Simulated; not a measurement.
# Molecular dynamics of C2H7FSn

System: C2H7FSn.
Method: RKS r2SCAN, rpa/def2-SVP.

The geometry comes from this level: PBE0-D4/def2-TZVP.

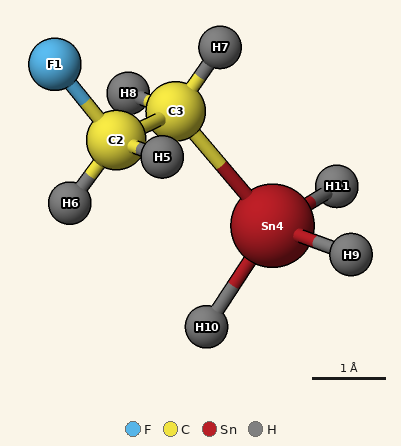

**Figure 1.** The structure as given in the input (ball-and-stick view, seen at a tilt; atoms are numbered from 1 in the order of the input). Sticks mark near contacts.

Input
```yaml
crystal:
  periodic: [false, false, false]
  atoms:
    - {symbol: F, position_ang: [0.530024, 2.295911, 1.301150]}
    - {symbol: C, position_ang: [-0.114834, 1.376143, 0.481125]}
    - {symbol: C, position_ang: [0.630220, 0.074000, 0.465029]}
    - {symbol: Sn, position_ang: [-0.317285, -1.399262, -0.789109]}
    - {symbol: H, position_ang: [-1.130820, 1.258865, 0.871844]}
    - {symbol: H, position_ang: [-0.172481, 1.824401, -0.516067]}
    - {symbol: H, position_ang: [0.694671, -0.341660, 1.473124]}
    - {symbol: H, position_ang: [1.647007, 0.220243, 0.093633]}
    - {symbol: H, position_ang: [-1.900238, -1.704290, -0.224043]}
    - {symbol: H, position_ang: [-0.397168, -0.822954, -2.395206]}
    - {symbol: H, position_ang: [0.596103, -2.838396, -0.740980]}
basis:
  gaussian: {orbitals: def2-SVP}
hamiltonian: {xc: {name: r2SCAN}}
correlation: {method: rpa}
md: {timestep: 2 fs, n_steps: 50, ensemble: nve, temperature: 700, initial_velocities: maxwell_boltzmann, seed: 121}
```

Machine: 4 threads of AMD EPYC, 15 GiB of memory available, shared host.

Launched with:
```bash
dft run in.yaml --threads 4 --pin off --events-out ev --progress --plain --max-ram 10444MiB
```

The program's output
```
Error: forces are implemented only for Hartree–Fock and Kohn–Sham states of molecules, for MP2, coupled cluster and FCI on these and for active spaces without a correction or with SC-NEVPT2: ask for no forces
```

Outcome

| quantity | value |
| --- | --- |
| outcome | refused by the program |

Diagnosis

The program refused the input: “forces are implemented only for Hartree–Fock and Kohn–Sham states of molecules, for MP2, coupled cluster and FCI on these and for active spaces without a correction or with SC-NEVPT2: ask for no forces”

The run behind this (11 atoms in its input) lasted 0.05 s of wall time on 4 threads of AMD EPYC 9R45. The machine was shared, so the time is rough. The program was a development build.
